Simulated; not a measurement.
**Si: density, localisation and related maps**

```cif
data_structure
_symmetry_space_group_name_H-M 'P 1'
_symmetry_Int_Tables_number 1
_cell_length_a 5.4702
_cell_length_b 5.4702
_cell_length_c 5.4702
_cell_angle_alpha 90.000
_cell_angle_beta 90.000
_cell_angle_gamma 90.000
_cell_volume 163.69
loop_
_atom_site_label
_atom_site_type_symbol
_atom_site_fract_x
_atom_site_fract_y
_atom_site_fract_z
_atom_site_occupancy
Si1 Si 0.50000 0.00000 0.00000 1
Si2 Si 0.00000 0.50000 0.00000 1
Si3 Si 0.00000 0.00000 0.50000 1
Si4 Si 0.50000 0.50000 0.50000 1
Si5 Si 0.75000 0.25000 0.25000 1
Si6 Si 0.25000 0.75000 0.25000 1
Si7 Si 0.25000 0.25000 0.75000 1
Si8 Si 0.75000 0.75000 0.75000 1
```

Space group Fd-3m; a generated structure, not necessarily the stable one.

All numbers below come from DFT PBE, scalar-relativistic, plane waves, PAW.

In a PAW calculation such maps are meaningful between the atoms, not at the nuclei.

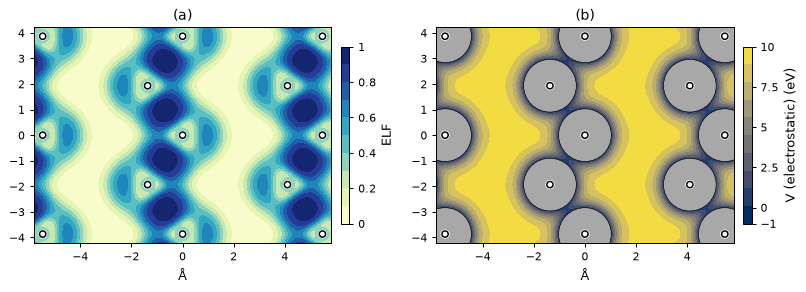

Figure 1. (a) electron localisation function; (b) electrostatic potential energy of an electron on the (011) plane of the conventional cell. Circles mark the nuclei in the plane (Si). Grey discs cover the atomic cores in the potential map.

> Describe what can be read from this map.

Atoms in the plane: Si. Si–Si (2.37 Å): the ELF peaks at about 0.95 between the atoms, as expected for localised, covalent bonding. Outside the cores the potential energy rises away from the atoms and is highest about 2.4 Å from the nearest atoms; its zero is arbitrary.

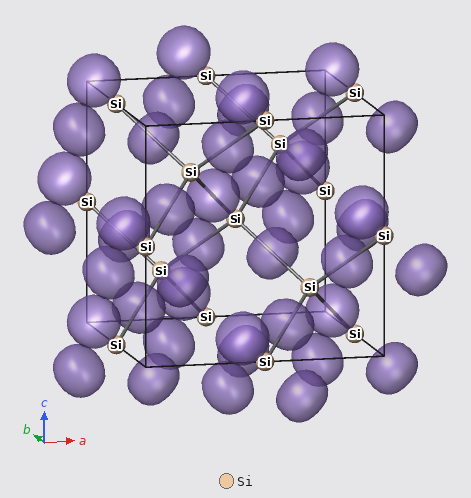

Figure 2. Isosurface of the ELF at 0.85 (purple), seen slightly off an axis. Only the valence region is drawn (cores and ρ < 0.01 e/Å³ removed). Sticks mark near contacts.

> Describe the localisation domains.

At this value the surface marks out 16 regions between bonded Si–Si atoms (shared pairs), counted in one cell of 8 atoms. Any copies at cell faces, edges or corners count once.

> Metal or insulator at this level of theory?

It is gapped, with a Kohn–Sham gap of 0.62 eV on the k-point mesh (the band edges may lie off the mesh, which would make the gap smaller).

The PBE cell relaxation behind this (2 atoms in its input) took 1.3 s of wall time on 4 threads of Intel Xeon 6975P-C (Granite Rapids), with a peak memory of 0.33 GiB. The command was `dft run input.yaml --threads 4 --pin off --max-ram 14336MiB --backend cpu --events-out ev --progress --plain --runs-dir out`. The host was shared with other jobs. The program was a development build.
